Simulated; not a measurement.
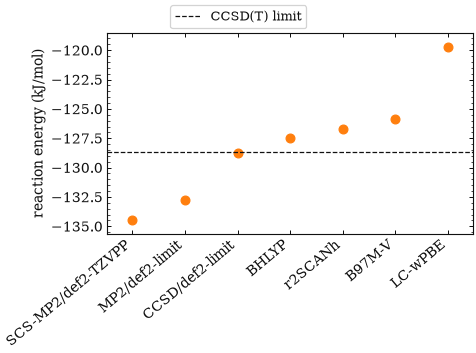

Electronic reaction energy of CH₄AlFO ([OH][AlH][CH2]F) + SiNH₅ (N[SiH3]) → AlSiNH₆O ([OH][AlH][NH][SiH3]) + CH₃F (CF) (SMILES in brackets) at several levels (functionals in def2-TZVPP unless a basis is named), isolated molecules at PBE0-D4 triple-zeta geometries, minima by their frequencies, no zero-point or thermal terms. The line is frozen-core CCSD(T) at the basis limit (MP2 extrapolated from triple and quadruple zeta, plus CCSD(T) less MP2 in a smaller set). No dispersion term is added to BHLYP, r2SCANh and LC-wPBE. The distance of SCS-MP2/def2-TZVPP to the limit includes basis error.

> Which level comes closest to the line (CCSD(T) limit), and which misses most?

Closest CCSD/def2-limit (−128.8 kJ/mol), against −128.7 kJ/mol; farthest LC-wPBE (−119.8 kJ/mol).

> Give the values.

```csv
level,kJ/mol,less CCSD(T) limit
SCS-MP2/def2-TZVPP,−134.4,−5.8
MP2/def2-limit,−132.7,−4.1
CCSD/def2-limit,−128.8,−0.1
BHLYP,−127.5,1.2
r2SCANh,−126.7,2.0
B97M-V,−125.8,2.8
LC-wPBE,−119.8,8.9
CCSD(T) limit,−128.7,0.0
```

Note: one conformer of each flexible molecule.
